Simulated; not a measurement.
# BAs (model cell, started as NiAs type): a soft mode frozen in, part 2 of 3

Which phase does BAs (model cell, started as NiAs type) fall into along its unstable mode, and how much energy does it gain?

DFT PBE, scalar-relativistic, plane waves, PAW; PAW set soft_1.

So far, highest frequency on the path or at a solved wavevector (cm⁻¹): step 2 (phonons on a q mesh) 418. Also lowest frequency on the path (cm⁻¹): step 2 -310.

The structure was built from a prototype and need not be the compound's stable phase.

### Step 5. Energy along the mode, all amplitudes (two of the runs are shown above)

An imaginary frequency means negative curvature, so the energy should fall and then rise again as anharmonic terms take over.

This step gave:

| Item | Value |
| --- | --- |
| depth at the lowest point sampled | 102.1 meV/atom |
| largest atomic shift at that point | 0.6 Å |

The energy from the parent by largest atomic shift:

```csv
largest atomic shift (Å),energy from the parent (meV/atom)
0.000,0
0.040,-0.786
0.080,-3.12
0.140,-9.33
0.220,-21.6
0.320,-40.9
0.450,-69.5
0.600,-102
```

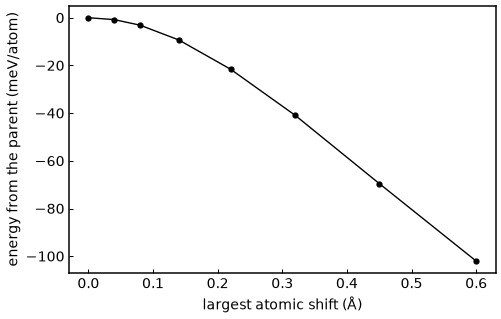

Energy from the parent, plotted against largest atomic shift.

Displacement at unit largest shift by atom:

```csv
atom,x (Å),y (Å),z (Å),size
B1,0.00,0.00,-0.50,0.50
B2,0.00,0.00,1.00,1.00
B3,0.00,0.00,-0.50,0.50
B4,0.00,0.00,-0.50,0.50
B5,0.00,0.00,1.00,1.00
B6,0.00,0.00,-0.50,0.50
As7,0.00,0.00,0.00,0.00
As8,0.00,0.00,0.00,0.00
As9,0.00,0.00,0.00,0.00
As10,0.00,0.00,0.00,0.00
As11,0.00,0.00,0.00,0.00
As12,0.00,0.00,0.00,0.00
```

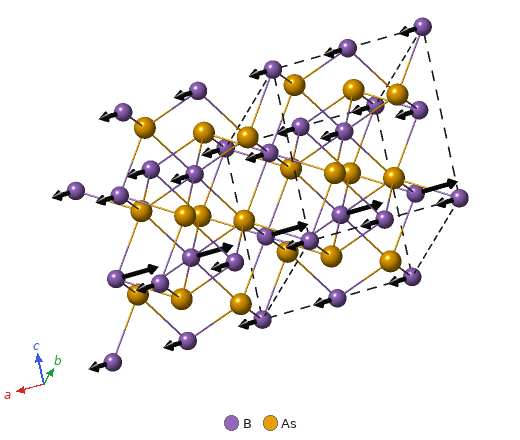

Displacement at unit largest shift as arrows, the longest 1 Å. 2×1×1 cells are drawn. Some periodic images of atoms are drawn too.

The lowest of the steps tried is the last one, at 0.6 Å, 102 meV/atom below the parent; the bottom of the well need not coincide with a step.

### Step 6. Relaxation from the frozen mode

Starting from the lowest point found, all atoms and the cell are let go, so that strain and other modes of the same symmetry can join in.

File input.yaml:

```yaml
crystal:
  lattice:
    - [0.0, 0.0, -5.4348732879]
    - [0.0, -5.6583078833, 0.0]
    - [-4.9002383694, -2.8291539417, 0.0]
  atoms:
    - { symbol: B, position: [0.0551970767, 0.6666664664, 0.6666668669] }
    - { symbol: B, position: [-0.110398158, 0.3333337338, 0.3333329329] }
    - { symbol: B, position: [0.0551970767, 0.9999997998, 1.0000002002] }
    - { symbol: B, position: [0.5551970767, 0.6666668669, 0.6666664664] }
    - { symbol: B, position: [0.389601842, 0.3333329329, 0.3333337338] }
    - { symbol: B, position: [0.5551970767, 1.0000002002, 0.9999997998] }
    - { symbol: As, position: [0.7499999454, 0.3333333333, 0.6666666667] }
    - { symbol: As, position: [0.7499999454, 1.0, 0.3333333333] }
    - { symbol: As, position: [0.7500001092, 0.6666666667, 0.0] }
    - { symbol: As, position: [0.2499999454, 0.6666666667, 0.3333333333] }
    - { symbol: As, position: [0.2499999454, 0.3333333333, 1.0] }
    - { symbol: As, position: [0.2500001092, 0.0, 0.6666666667] }
kpoints:
  mp_grid: { grid: [8, 9, 9] }
hamiltonian:
  xc: pbe
  pseudopotentials: { kind: paw, paw: { folder: soft_1 } }
scf:
  occupations: { method: methfessel_paxton, width: 0.2 }
output:
  forces: true
  stress: true
  eigenvalues: true
relax:
  adjacent_minimum: "off"
  f_tol: 0.002
  max_steps: 120
  cell: { stress_tol: 0.03 }
```

Launch:

```
$ dft run input.yaml --threads 4 --pin off --max-ram 10240MiB --backend cpu --events-out ev --progress --plain --runs-dir out
```

Numbers of over 12 decimals in the logs are rounded to 6 here.

Output:

```text
[...]
Crystal: 12 atoms, lattice volume = 150.693 Å³
Basis set: ecut = 420 eV, 2947 PW (Γ), exchange–correlation on 80×80×80 points (8 copies of the dense FFT grid, shifted against one another)
Bands: 66, of which v1, the nominal top of the filled ones, is band 54 counted from 1 (53 counted from 0)
Symmetry: 12 space group operations
[...]
k-points: 60 of 648 (time reversal used)
[...]
SCF iter   1: F=—  HF=-30063.998726 eV  |F-HF|=—  |Δ(HF+E_count)|=         —  Δρ=6.07e-2  dr2=7.39e0  ethr=3.10e-3  ⟨swp⟩=5.3  Hψ=14129  notcnv=0
[...]
SCF iter   8: F=-30061.895690 eV  HF=-30061.895690 eV  |F-HF|=1.79e-8  |Δ(HF+E_count)|=   5.61e-7  S|Δr|=    0.00e0  Δρ=6.66e-6  dr2=7.32e-8  ethr=9.26e-11  ⟨swp⟩=9.3  Hψ=19458  notcnv=0
SCF 1 converged in 8 iterations: F = -30061.895690 eV  dr2 = 7.32e-8
[...]
relax step   1: F+E_penalty+E_count = -30061.89568953 eV  Δ(F+E_penalty+E_count) = +0.000e0 eV  max|allowed force component| = 1.035e0 eV/Å  Δτ_max = 0.0000 Å  P = +4.224 GPa  Ω = 150.693 Å³  (8 SCF iters, dr2 threshold 1.00e-7 eV, accepted)
Crystal: 12 atoms, lattice volume = 159.287 Å³
Basis set: ecut = 420 eV, 3127 PW (Γ), exchange–correlation on 80×80×80 points (8 copies of the dense FFT grid, shifted against one another)
[...]
SCF iter   7: F=-30062.789594 eV  HF=-30062.789593 eV  |F-HF|=1.56e-7  |Δ(HF+E_count)|=   3.84e-6  S|Δr|=    0.00e0  Δρ=1.58e-5  dr2=2.07e-7  ethr=1.11e-9  ⟨swp⟩=4.5  Hψ=20367  notcnv=0
SCF 2 converged in 7 iterations: F = -30062.789594 eV  dr2 = 2.07e-7
[...]
relax step   2: F+E_penalty+E_count = -30062.78959355 eV  Δ(F+E_penalty+E_count) = -8.939e-1 eV  max|allowed force component| = 1.267e0 eV/Å  Δτ_max = 0.1590 Å  P = -1.280 GPa  Ω = 159.287 Å³  energy of the carried Pulay correction = -4.291e-3 eV  (7 SCF iters, dr2 threshold 1.20e-6 eV, accepted)
Crystal: 12 atoms, lattice volume = 163.324 Å³
Basis set: ecut = 420 eV, 3235 PW (Γ), exchange–correlation on 80×80×80 points (8 copies of the dense FFT grid, shifted against one another)
[...]
SCF iter   7: F=-30063.385509 eV  HF=-30063.385509 eV  |F-HF|=1.74e-7  |Δ(HF+E_count)|=   2.09e-6  S|Δr|=    0.00e0  Δρ=1.35e-5  dr2=2.17e-7  ethr=1.11e-9  ⟨swp⟩=7.1  Hψ=18763  notcnv=0
SCF 3 converged in 7 iterations: F = -30063.385509 eV  dr2 = 2.17e-7
[...]
relax step   3: F+E_penalty+E_count = -30063.38550880 eV  Δ(F+E_penalty+E_count) = -5.959e-1 eV  max|allowed force component| = 1.154e0 eV/Å  Δτ_max = 0.1950 Å  P = -2.177 GPa  Ω = 163.324 Å³  energy of the carried Pulay correction = -6.226e-3 eV  (7 SCF iters, dr2 threshold 1.20e-6 eV, accepted)
[... from here on, the SCF cycles and remarks between the steps are left out ...]
relax step   4: F+E_penalty+E_count = -30063.87508654 eV  Δ(F+E_penalty+E_count) = -4.896e-1 eV  max|allowed force component| = 6.351e-1 eV/Å  Δτ_max = 0.1954 Å  P = -1.839 GPa  Ω = 166.556 Å³  energy of the carried Pulay correction = -7.739e-3 eV  (7 SCF iters, dr2 threshold 1.20e-6 eV, accepted)
relax step   5: F+E_penalty+E_count = -30064.56268365 eV  Δ(F+E_penalty+E_count) = -6.876e-1 eV  max|allowed force component| = 8.344e-1 eV/Å  Δτ_max = 0.2000 Å  P = -1.956 GPa  Ω = 174.893 Å³  energy of the carried Pulay correction = -1.151e-2 eV  (7 SCF iters, dr2 threshold 1.20e-6 eV, accepted)
relax step   6: F+E_penalty+E_count = -30065.38961657 eV  Δ(F+E_penalty+E_count) = -8.269e-1 eV  max|allowed force component| = 9.722e-1 eV/Å  Δτ_max = 0.1953 Å  P = -1.524 GPa  Ω = 182.373 Å³  energy of the carried Pulay correction = -1.473e-2 eV  (7 SCF iters, dr2 threshold 1.20e-6 eV, accepted)
relax step   7: F+E_penalty+E_count = -30066.46088139 eV  Δ(F+E_penalty+E_count) = -1.071e0 eV  max|allowed force component| = 6.225e-1 eV/Å  Δτ_max = 0.1948 Å  P = -2.144 GPa  Ω = 193.068 Å³  energy of the carried Pulay correction = -1.909e-2 eV  (8 SCF iters, dr2 threshold 1.20e-6 eV, accepted)
relax step   8: F+E_penalty+E_count = -30066.90492709 eV  Δ(F+E_penalty+E_count) = -4.440e-1 eV  max|allowed force component| = 5.707e-1 eV/Å  Δτ_max = 0.1120 Å  P = -1.472 GPa  Ω = 199.106 Å³  energy of the carried Pulay correction = -2.144e-2 eV  (7 SCF iters, dr2 threshold 1.20e-6 eV, accepted)
relax step   9: F+E_penalty+E_count = -30066.83351949 eV  Δ(F+E_penalty+E_count) = +7.141e-2 eV  max|allowed force component| = 1.901e0 eV/Å  Δτ_max = 0.1952 Å  P = +6.040 GPa  Ω = 195.790 Å³  energy of the carried Pulay correction = -2.016e-2 eV  (8 SCF iters, dr2 threshold 1.20e-6 eV, rejected (line search))
relax step  10: F+E_penalty+E_count = -30067.22197020 eV  Δ(F+E_penalty+E_count) = -3.170e-1 eV  max|allowed force component| = 3.059e-1 eV/Å  Δτ_max = 0.0952 Å  P = +0.763 GPa  Ω = 199.746 Å³  energy of the carried Pulay correction = -2.168e-2 eV  (12 SCF iters, accepted)
relax step  11: F+E_penalty+E_count = -30067.35221609 eV  Δ(F+E_penalty+E_count) = -1.302e-1 eV  max|allowed force component| = 5.967e-2 eV/Å  Δτ_max = 0.0967 Å  P = -0.075 GPa  Ω = 204.411 Å³  energy of the carried Pulay correction = -2.344e-2 eV  (7 SCF iters, dr2 threshold 1.20e-6 eV, accepted)
relax step  12: F+E_penalty+E_count = -30067.35832400 eV  Δ(F+E_penalty+E_count) = -6.108e-3 eV  max|allowed force component| = 3.929e-3 eV/Å  Δτ_max = 0.0257 Å  P = -0.012 GPa  Ω = 204.214 Å³  energy of the carried Pulay correction = -2.337e-2 eV  (7 SCF iters, dr2 threshold 2.22e-7 eV, accepted)
relax step  13: F+E_penalty+E_count = -30067.35834787 eV  Δ(F+E_penalty+E_count) = -2.387e-5 eV  max|allowed force component| = 8.935e-5 eV/Å  Δτ_max = 0.0013 Å  P = +0.001 GPa  Ω = 204.258 Å³  energy of the carried Pulay correction = -2.338e-2 eV  (5 SCF iters, dr2 threshold 6.03e-9 eV, accepted)
relax step  14: F+E_penalty+E_count = -30067.70803068 eV  Δ(F+E_penalty+E_count) = -3.497e-1 eV  max|allowed force component| = 9.249e-5 eV/Å  Δτ_max = 0.0000 Å  P = +1.858 GPa  Ω = 204.258 Å³  stress off target by 4.31e0 GPa  SCF on the basis re-selected at this cell (its energy is not comparable with the rows above)  (9 SCF iters)
relax step  15: F+E_penalty+E_count = -30067.88004886 eV  Δ(F+E_penalty+E_count) = -1.720e-1 eV  max|allowed force component| = 5.713e-4 eV/Å  Δτ_max = 0.0001 Å  P = +1.207 GPa  Ω = 212.454 Å³  energy of the carried Pulay correction = -3.715e-3 eV  (6 SCF iters, dr2 threshold 1.20e-6 eV, accepted)
relax step  16: F+E_penalty+E_count = -30067.98192981 eV  Δ(F+E_penalty+E_count) = -1.019e-1 eV  max|allowed force component| = 2.243e-3 eV/Å  Δτ_max = 0.0006 Å  P = +0.575 GPa  Ω = 220.723 Å³  energy of the carried Pulay correction = -8.837e-3 eV  (7 SCF iters, dr2 threshold 1.20e-6 eV, accepted)
relax step  17: F+E_penalty+E_count = -30068.03543873 eV  Δ(F+E_penalty+E_count) = -5.351e-2 eV  max|allowed force component| = 6.681e-3 eV/Å  Δτ_max = 0.0020 Å  P = +0.262 GPa  Ω = 228.668 Å³  energy of the carried Pulay correction = -1.532e-2 eV  (7 SCF iters, dr2 threshold 1.20e-6 eV, accepted)
relax step  18: F+E_penalty+E_count = -30068.04965653 eV  Δ(F+E_penalty+E_count) = -1.422e-2 eV  max|allowed force component| = 6.856e-4 eV/Å  Δτ_max = 0.0015 Å  P = -0.022 GPa  Ω = 236.747 Å³  energy of the carried Pulay correction = -2.214e-2 eV  (6 SCF iters, dr2 threshold 1.20e-6 eV, accepted)
relax step  19: F+E_penalty+E_count = -30068.04951455 eV  Δ(F+E_penalty+E_count) = +1.420e-4 eV  max|allowed force component| = 4.838e-4 eV/Å  Δτ_max = 0.0000 Å  P = -0.010 GPa  Ω = 236.948 Å³  energy of the carried Pulay correction = -2.231e-2 eV  (5 SCF iters, dr2 threshold 5.02e-9 eV, accepted)
relax step  20: F+E_penalty+E_count = -30068.10526115 eV  Δ(F+E_penalty+E_count) = -5.575e-2 eV  max|allowed force component| = 4.874e-4 eV/Å  Δτ_max = 0.0000 Å  P = +0.199 GPa  Ω = 236.948 Å³  stress off target by 6.10e-1 GPa  SCF on the basis re-selected at this cell (its energy is not comparable with the rows above)  (8 SCF iters)
relax step  21: F+E_penalty+E_count = -30068.12168996 eV  Δ(F+E_penalty+E_count) = -1.643e-2 eV  max|allowed force component| = 6.884e-5 eV/Å  Δτ_max = 0.0001 Å  P = +0.135 GPa  Ω = 243.269 Å³  energy of the carried Pulay correction = -2.515e-3 eV  (6 SCF iters, dr2 threshold 9.30e-7 eV, accepted)
relax step  22: F+E_penalty+E_count = -30068.12944162 eV  Δ(F+E_penalty+E_count) = -7.752e-3 eV  max|allowed force component| = 3.743e-4 eV/Å  Δτ_max = 0.0001 Å  P = +0.050 GPa  Ω = 251.185 Å³  energy of the carried Pulay correction = -6.462e-3 eV  (7 SCF iters, dr2 threshold 3.23e-7 eV, accepted)
relax step  23: F+E_penalty+E_count = -30068.12902772 eV  Δ(F+E_penalty+E_count) = +4.139e-4 eV  max|allowed force component| = 8.139e-5 eV/Å  Δτ_max = 0.0001 Å  P = +0.009 GPa  Ω = 255.070 Å³  energy of the carried Pulay correction = -8.774e-3 eV  (7 SCF iters, dr2 threshold 4.04e-8 eV, accepted)
relax step  24: F+E_penalty+E_count = -30068.12833998 eV  Δ(F+E_penalty+E_count) = +6.877e-4 eV  max|allowed force component| = 1.878e-5 eV/Å  Δτ_max = 0.0000 Å  P = -0.000 GPa  Ω = 256.342 Å³  energy of the carried Pulay correction = -9.591e-3 eV  (7 SCF iters, dr2 threshold 2.48e-9 eV, accepted)
relax step  25: F+E_penalty+E_count = -30068.14204633 eV  Δ(F+E_penalty+E_count) = -1.371e-2 eV  max|allowed force component| = 1.894e-5 eV/Å  Δτ_max = 0.0000 Å  P = +0.014 GPa  Ω = 256.342 Å³  stress off target by 9.38e-2 GPa  SCF on the basis re-selected at this cell (its energy is not comparable with the rows above)  (7 SCF iters)
relax step  26: F+E_penalty+E_count = -30068.14233527 eV  Δ(F+E_penalty+E_count) = -2.889e-4 eV  max|allowed force component| = 2.300e-4 eV/Å  Δτ_max = 0.0001 Å  P = +0.009 GPa  Ω = 260.243 Å³  energy of the carried Pulay correction = -1.323e-3 eV  (7 SCF iters, dr2 threshold 2.20e-8 eV, accepted)
relax step  27: F+E_penalty+E_count = -30068.14166295 eV  Δ(F+E_penalty+E_count) = +6.723e-4 eV  max|allowed force component| = 2.689e-4 eV/Å  Δτ_max = 0.0000 Å  P = +0.004 GPa  Ω = 263.074 Å³  energy of the carried Pulay correction = -2.388e-3 eV  (7 SCF iters, dr2 threshold 3.88e-9 eV, accepted)
relax step  28: F+E_penalty+E_count = -30068.14148668 eV  Δ(F+E_penalty+E_count) = +1.763e-4 eV  max|allowed force component| = 1.906e-4 eV/Å  Δτ_max = 0.0000 Å  P = +0.001 GPa  Ω = 263.542 Å³  energy of the carried Pulay correction = -2.573e-3 eV  (7 SCF iters, accepted)
[...]
SCF iter   5: F=-30068.144341 eV  HF=-30068.144341 eV  |F-HF|=2.18e-11  |Δ(HF+E_count)|=   7.87e-9  S|Δr|=    0.00e0  Δρ=1.05e-7  dr2=2.04e-11  ethr=1.00e-12  ⟨swp⟩=7.6  Hψ=16549  notcnv=0
SCF 29 converged in 5 iterations: F = -30068.144341 eV  dr2 = 2.04e-11
relax step  29: F+E_penalty+E_count = -30068.14434079 eV  Δ(F+E_penalty+E_count) = -2.854e-3 eV  max|allowed force component| = 1.906e-4 eV/Å  Δτ_max = 0.0000 Å  P = +0.000 GPa  Ω = 263.542 Å³  stress off target by 1.38e-2 GPa  SCF on the basis re-selected at this cell (its energy is not comparable with the rows above)  (5 SCF iters)
[...]
SCF converged after 5 iterations
[...]
Free energy (F): -30068.144341 eV
[...]
Internal energy: -30068.146266 eV  (E = F + TS)
E sigma→0 (E₀):  -30068.144822 eV
Entropy (-TS):   0.001926 eV (0.160 meV/atom)
Fermi energy:    4.675538 eV
Step filling:    the computed levels leave a gap of 0.4102 eV = 2.1 smearing widths at the electron count; against every level under it full and every level over it empty, smearing changes F+E_penalty+E_count by +0.807 meV and its σ→0 estimate by +0.326 meV
[...]
--- Forces (eV/Å), atoms counted from 1 ---
  atom   1  B     -0.00000000    -0.00000000     0.00019061
  atom   2  B      0.00000000    -0.00000000     0.00019062
  atom   3  B     -0.00000000     0.00000000     0.00019061
  atom   4  B      0.00000000    -0.00000000     0.00019061
  atom   5  B     -0.00000000     0.00000000     0.00019062
  atom   6  B      0.00000000     0.00000000     0.00019061
  atom   7  As    -0.00000221    -0.00000128    -0.00019061
  atom   8  As    -0.00000000     0.00000255    -0.00019061
  atom   9  As     0.00000221    -0.00000128    -0.00019061
  atom  10  As     0.00000000    -0.00000255    -0.00019061
  atom  11  As     0.00000221     0.00000128    -0.00019061
  atom  12  As    -0.00000221     0.00000128    -0.00019061
  max |Σ_I F_I| component: 3.65e-8 eV/Å
--- Stress (GPa, compression-positive) ---
       -0.006306       0.000000       0.000000
        0.000000      -0.006306       0.000000
        0.000000      -0.000000       0.013778
  P = ⅓ Tr σ = 0.0004 GPa (0.004 kbar)
--- Band table (eV; the first three rows and the last of 60) ---
  k-point 0: bands = [... 50 lower, 4.5171, 4.5171, 4.5171, 4.5171, 4.9488, 4.9488, 5.6921, 5.6921, ... 8 higher]
  k-point 1: bands = [... 50 lower, 3.9133, 4.1813, 4.2409, 4.3773, 5.4066, 5.4440, 5.8064, 5.9471, ... 8 higher]
  k-point 2: bands = [... 50 lower, 3.1400, 3.7934, 3.8684, 3.9135, 5.8524, 5.9206, 6.2046, 6.5923, ... 8 higher]
  k-point 59: bands = [... 50 lower, 2.2695, 2.2695, 2.2695, 2.2695, 7.3616, 7.3616, 7.3616, 7.3616, ... 8 higher]
--- Relaxed structure (25 steps of the walk, 24 accepted, 4 SCFs on fresh bases) ---
  F+E_penalty+E_count = -30068.14434079 eV   max|allowed force component| = 1.906e-4 eV/Å   (the final SCF, on the basis selected at the relaxed cell)
  cell:  # Å, volume = 263.5418 Å³
    - [0, 0, -8.855392]
    - [2.990750782363732e-11, -5.862132, 0]
    - [-5.076755, -2.931066, 0]
  atoms:
    - { symbol: B, position: [0.208342, 0.666667, 0.666667] }
    - { symbol: B, position: [-0.291658, 0.333333, 0.333333] }
    - { symbol: B, position: [0.208342, 1.000000, 1.000000] }
    - { symbol: B, position: [0.708342, 0.666667, 0.666667] }
    - { symbol: B, position: [0.208342, 0.333333, 0.333333] }
    - { symbol: B, position: [0.708342, 1.000000, 1.000000] }
    - { symbol: As, position: [0.708323, 0.333333, 0.666667] }
    - { symbol: As, position: [0.708323, 1.000000, 0.333333] }
    - { symbol: As, position: [0.708323, 0.666667, 1.598623826981227e-8] }
    - { symbol: As, position: [0.208323, 0.666667, 0.333333] }
    - { symbol: As, position: [0.208323, 0.333333, 1.000000] }
    - { symbol: As, position: [0.208323, 1.5986238277587717e-8, 0.666667] }
```

The job ended after 12 min (4 threads of Arm Neoverse V1, shared host; peak memory 1 GiB; 49 min of CPU time).

Relaxation path (22 of 29):

```csv
step,energy less that of the first step (eV),largest force component (eV/Å),pressure (GPa),volume (Å³)
1,0.0000,1.0349,4.22,150.69
2,-0.8939,1.2666,-1.28,159.29
4,-1.9794,0.6351,-1.84,166.56
5,-2.6670,0.8344,-1.96,174.89
6,-3.4939,0.9722,-1.52,182.37
8,-5.0092,0.5707,-1.47,199.11
9,-4.9378,1.9010,6.04,195.79
10,-5.3263,0.3059,0.76,199.75
12,-5.4626,0.0039,-0.01,204.21
13,-5.4627,0.0001,0.00,204.26
14*,-5.8123,0.0001,1.86,204.26
16,-6.0862,0.0022,0.57,220.72
17,-6.1397,0.0067,0.26,228.67
18,-6.1540,0.0007,-0.02,236.75
20*,-6.2096,0.0005,0.20,236.95
21,-6.2260,0.0001,0.13,243.27
22,-6.2338,0.0004,0.05,251.19
24,-6.2326,0.0000,0.00,256.34
25*,-6.2464,0.0000,0.01,256.34
26,-6.2466,0.0002,0.01,260.24
28,-6.2458,0.0002,0.00,263.54
29*,-6.2487,0.0002,0.00,263.54
```

Relaxation steps marked * repeat the geometry before them on a plane-wave basis chosen anew for their cell, so energy and pressure can jump there. Other such steps can lie between the rows shown. Relaxation step 9 was tried and not accepted.

The run keeps the 12 symmetry operations that it works with, so distortions that break them were not tested.

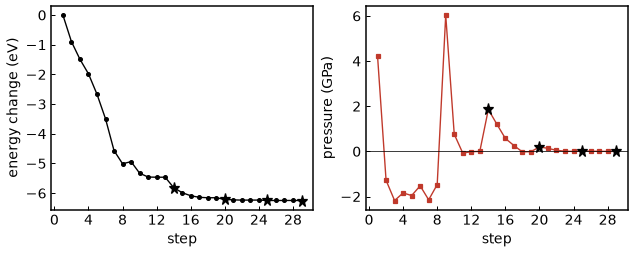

Energy and pressure along the relaxation. Stars mark steps on a basis chosen anew.

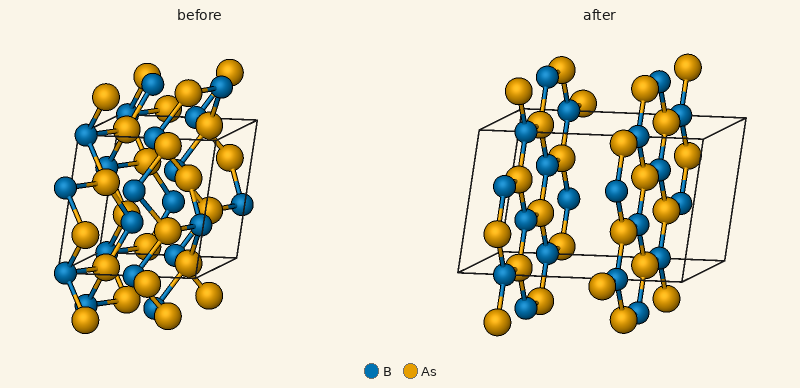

The structure before and after the relaxation, drawn at the same scale.

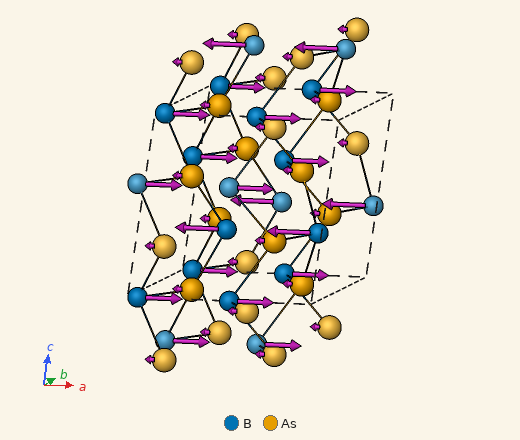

Displacements in the relaxation, scaled, measured against the changing cell; the longest in the cell stands for 1.61 Å. Some periodic images of atoms are drawn too.

```csv
cell as run,before,after,change
a (Å),5.435,8.855,+62.9 %
b (Å),5.658,5.862,+3.6 %
c (Å),5.658,5.862,+3.6 %
volume (Å³/atom),12.56,21.96,+74.9 %
```

The atoms that moved most (Å, as changes of fractional coordinates times the final cell):

```csv
atom,dx,dy,dz,length
B2,0.000,0.000,1.605,1.605
B5,0.000,0.000,1.605,1.605
B3,0.000,0.000,-1.356,1.356
B1,0.000,0.000,-1.356,1.356
B4,0.000,0.000,-1.356,1.356
B6,0.000,0.000,-1.356,1.356
As12,0.000,0.000,0.369,0.369
As9,0.000,0.000,0.369,0.369
```

Final coordinates:

```
B As
1.0
     0.00000    0.00000   -8.85539
     0.00000   -5.86213    0.00000
    -5.07675   -2.93107    0.00000
B As
6 6
Direct
  0.20834 0.66667 0.66667
  0.70834 0.33333 0.33333
  0.20834 0.00000 0.00000
  0.70834 0.66667 0.66667
  0.20834 0.33333 0.33333
  0.70834 0.00000 0.00000
  0.70832 0.33333 0.66667
  0.70832 0.00000 0.33333
  0.70832 0.66667 0.00000
  0.20832 0.66667 0.33333
  0.20832 0.33333 0.00000
  0.20832 0.00000 0.66667
```

This step gave:

```
pressure          : 3.89e-4 GPa
volume per atom   : 21.96 Å³
gap on the k-mesh : 0.4102 eV
```

The distorted start has space group P6_3cm; the relaxation ends in P6_3/mmc.

[end of part 2 of 3]

[Logs are printed without paths, hosts, clocks, repeated set-up lines and the standing remarks that a program may print on its own settings, such as how far it seeks lower states.]

[Hosts, paths, dates, database ids (printed as entryN), source tags and the programs' standing remarks are cut or masked in the printed files.]
